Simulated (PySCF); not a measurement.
## Two runs on C2H7BF2O

System: C2H7BF2O.
Method of run A: GIAO PBE0/STO-3G NMR shielding, non-relativistic, gas phase (PySCF 2.14.0).

The geometry comes from this level: PBE0-D3(BJ)/def2-SVP. Text and figures count atoms from 1; the logs count them from 0 in places.

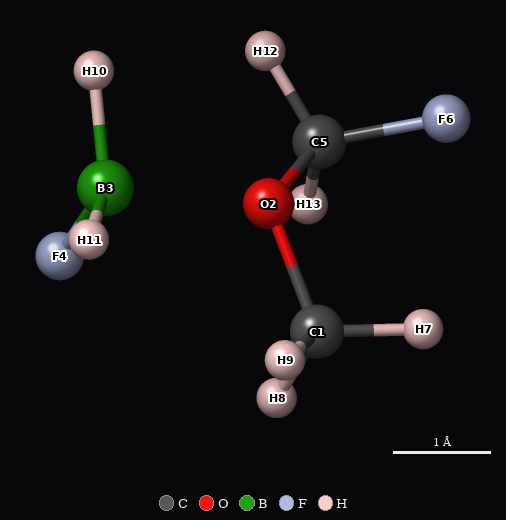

The input geometry (ball-and-stick view, seen at a tilt; atoms are numbered from 1 in the order of the input). Sticks are drawn by distance; a stretched bond gets none, so the picture shows separate pieces. Bond lengths as drawn: B–F 1.38 Å, B–H 1.22 Å, C–F 1.35 Å, C–H 1.09 to 1.10 Å and C–O 1.41 to 1.43 Å.

Input, run A:
```
{"job": {"kind": "nmr", "xc": "PBE0", "basis": "STO-3G", "pop": true}, "charge": 0, "multiplicity": 1}
C     -1.152981    -0.788636    -0.097953
O      0.008162    -0.006505    -0.395392
B      1.470303    -0.642059     0.202655
F      1.322548    -0.488079     1.561755
C     -0.148086     1.373502    -0.175164
F     -1.033600     1.861541    -1.066166
H     -2.017668    -0.336171    -0.598390
H     -1.300416    -0.833444     0.991423
H     -0.961754    -1.791170    -0.493308
H      2.275007     0.113225    -0.316876
H      1.401009    -1.788793    -0.203022
H      0.845698     1.812698    -0.332009
H     -0.522262     1.555123     0.846407
```

The first line tells a small driver script what to run in PySCF; the rest is the geometry in Å.

Command:
```bash
OMP_NUM_THREADS=1 python <driver script> task.json out
```

Hardware: 1 CPU thread, shared host.

Output (run A):
```
coarse grid: 10856 points
cycle   1  E = -374.5884105020  dE =  6.265e-01  |g| = 5.597e-01  |ddm| = 4.152e+00
cycle   2  E = -374.6017038429  dE = -1.329e-02  |g| = 5.866e-01  |ddm| = 1.577e+00
cycle   3  E = -374.7040849798  dE = -1.024e-01  |g| = 4.840e-02  |ddm| = 7.667e-01
cycle   4  E = -374.7046146024  dE = -5.296e-04  |g| = 2.341e-02  |ddm| = 8.811e-02
cycle   5  E = -374.7047766238  dE = -1.620e-04  |g| = 1.846e-03  |ddm| = 3.150e-02
cycle   6  E = -374.7047777514  dE = -1.128e-06  |g| = 4.915e-04  |ddm| = 3.141e-03
final grid: 105648 points
cycle   7  E = -374.6641851791  dE = -9.262e-06  |g| = 7.167e-03  |ddm| = 1.882e-02
cycle   8  E = -374.6641837440  dE =  1.435e-06  |g| = 7.575e-03  |ddm| = 1.694e-02
cycle   9  E = -374.6641996256  dE = -1.588e-05  |g| = 5.074e-04  |ddm| = 8.916e-03
cycle  10  E = -374.6641997070  dE = -8.131e-08  |g| = 6.484e-05  |ddm| = 7.531e-04
cycle  11  E = -374.6641997084  dE = -1.423e-09  |g| = 1.238e-05  |ddm| = 1.098e-04
cycle  12  E = -374.6641997084  dE = -6.571e-11  |g| = 2.950e-06  |ddm| = 2.592e-05
converged SCF energy = -374.6641997084

GIAO shielding tensors (ppm)
atom      isotropic    diamagn.    paramagn.     s11        s22        s33       span
  0 C      182.139     248.419     -66.280    155.257    163.217    227.944     72.686
  1 O      370.481     375.522      -5.040    335.238    376.999    399.208     63.970
  2 B      114.221     200.084     -85.863     94.579    109.794    138.290     43.711
  3 F      410.653     455.793     -45.140    248.300    340.740    642.920    394.620
  4 C      151.419     251.448    -100.029    115.437    154.535    184.285     68.848
  5 F      423.129     453.089     -29.960    363.702    402.195    503.488    139.786
  6 H       30.165      30.512      -0.347     24.846     29.126     36.522     11.676
  7 H       30.214      31.224      -1.010     26.186     28.564     35.893      9.707
  8 H       29.680      30.538      -0.858     25.111     27.324     36.604     11.493
  9 H       30.313      32.982      -2.669     26.914     29.281     34.745      7.831
 10 H       30.261      32.941      -2.680     26.753     29.265     34.765      8.012
 11 H       28.629      30.732      -2.103     23.643     28.421     33.822     10.179
 12 H       29.569      31.336      -1.768     25.541     28.839     34.326      8.785
```

Run B used a changed input.

The two runs side by side:

| quantity | run A | run B |
| --- | --- | --- |
| outcome | converged | converged |
| total energy (hartree) | −374.664200 | −378.933462 |
| HOMO (eV) | −3.78 | −7.88 |
| LUMO (eV) | 5.91 | 1.69 |
| dipole moment (D) | 4.04 | 3.57 |
| shielding of C1 (ppm) | 182.1 | 132.6 |
| shielding of O2 (ppm) | 370.5 | 272.9 |
| shielding of B3 (ppm) | 114.2 | 86.2 |
| shielding of F4 (ppm) | 410.7 | 346.5 |
| shielding of C5 (ppm) | 151.4 | 79.8 |
| shielding of F6 (ppm) | 423.1 | 380.8 |
| shielding of H10 (ppm) | 30.3 | 28.0 |
| SCF iterations | 12 | 13 |
| basis functions | 37 | 68 |
| wall time (shared host) | 2.8 s | 4.9 s |

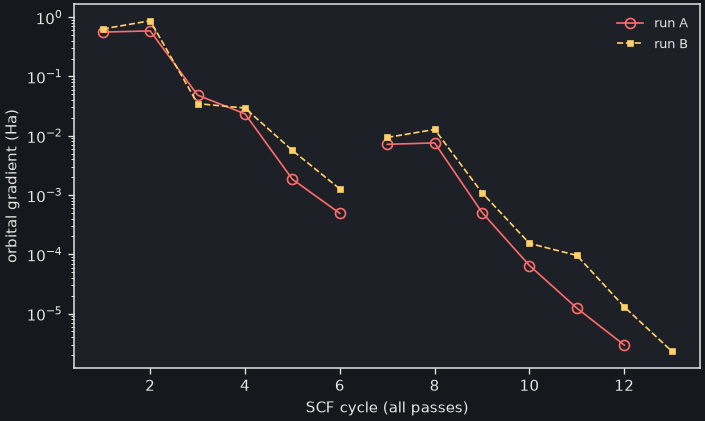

Convergence of the two runs: orbital gradient against the SCF cycle. A break in a curve parts two SCF passes (coarse and final grid). Run A takes 12 cycles in all, and run B takes 13.

What was changed in the input?

The change (lines with − go, lines with + come):
```diff
-"basis": "STO-3G"
+"basis": "pcSseg-0"
```

The total energy of run B is 2679.0 kcal/mol lower, which measures the change of settings and not a stability. The HOMO goes from −3.78 to −7.88 eV. The LUMO goes from 5.91 to 1.69 eV. The dipole moment goes from 4.04 to 3.57 D. Of all shieldings, the largest change is that of O2, by −97.6 ppm. The SCF takes 13 iterations against 12. The basis functions go from 37 to 68.

Output (run B):
```
coarse grid: 10856 points
cycle   1  E = -378.9309672708  dE =  5.129e-01  |g| = 6.328e-01  |ddm| = 3.109e+00
cycle   2  E = -378.8866565842  dE =  4.431e-02  |g| = 8.688e-01  |ddm| = 1.371e+00
cycle   3  E = -379.0063329800  dE = -1.197e-01  |g| = 3.481e-02  |ddm| = 7.518e-01
cycle   4  E = -379.0064549000  dE = -1.219e-04  |g| = 2.928e-02  |ddm| = 5.479e-02
cycle   5  E = -379.0066052341  dE = -1.503e-04  |g| = 5.648e-03  |ddm| = 2.412e-02
cycle   6  E = -379.0066111564  dE = -5.922e-06  |g| = 1.270e-03  |ddm| = 5.715e-03
final grid: 105648 points
cycle   7  E = -378.9334472695  dE = -2.487e-05  |g| = 9.364e-03  |ddm| = 2.002e-02
cycle   8  E = -378.9334356626  dE =  1.161e-05  |g| = 1.276e-02  |ddm| = 1.752e-02
cycle   9  E = -378.9334621298  dE = -2.647e-05  |g| = 1.093e-03  |ddm| = 9.892e-03
cycle  10  E = -378.9334623913  dE = -2.616e-07  |g| = 1.530e-04  |ddm| = 1.190e-03
cycle  11  E = -378.9334623948  dE = -3.434e-09  |g| = 9.597e-05  |ddm| = 2.206e-04
cycle  12  E = -378.9334623962  dE = -1.409e-09  |g| = 1.301e-05  |ddm| = 6.932e-05
cycle  13  E = -378.9334623962  dE = -4.025e-11  |g| = 2.331e-06  |ddm| = 1.585e-05
converged SCF energy = -378.9334623962

GIAO shielding tensors (ppm)
atom      isotropic    diamagn.    paramagn.     s11        s22        s33       span
  0 C      132.600     250.474    -117.875     94.901    111.765    191.133     96.232
  1 O      272.905     401.796    -128.891    200.843    283.423    334.447    133.604
  2 B       86.220     190.717    -104.496     69.333     90.325     99.003     29.670
  3 F      346.521     472.931    -126.410    239.511    262.316    537.737    298.226
  4 C       79.784     246.081    -166.297     56.937     76.073    106.343     49.405
  5 F      380.770     470.603     -89.833    298.591    345.616    498.104    199.513
  6 H       28.759      29.522      -0.763     23.750     27.825     34.702     10.952
  7 H       29.013      29.620      -0.607     24.537     27.647     34.855     10.318
  8 H       28.552      29.597      -1.045     24.350     26.663     34.643     10.293
  9 H       27.956      30.626      -2.669     24.760     27.275     31.835      7.075
 10 H       28.008      30.641      -2.633     24.850     27.204     31.971      7.121
 11 H       26.408      28.787      -2.379     21.378     27.491     30.356      8.977
 12 H       27.468      28.780      -1.312     22.515     28.743     31.146      8.631
```

Hardware used for the timed runs behind this: one thread of Arm Neoverse V2. The machines were shared with other jobs.
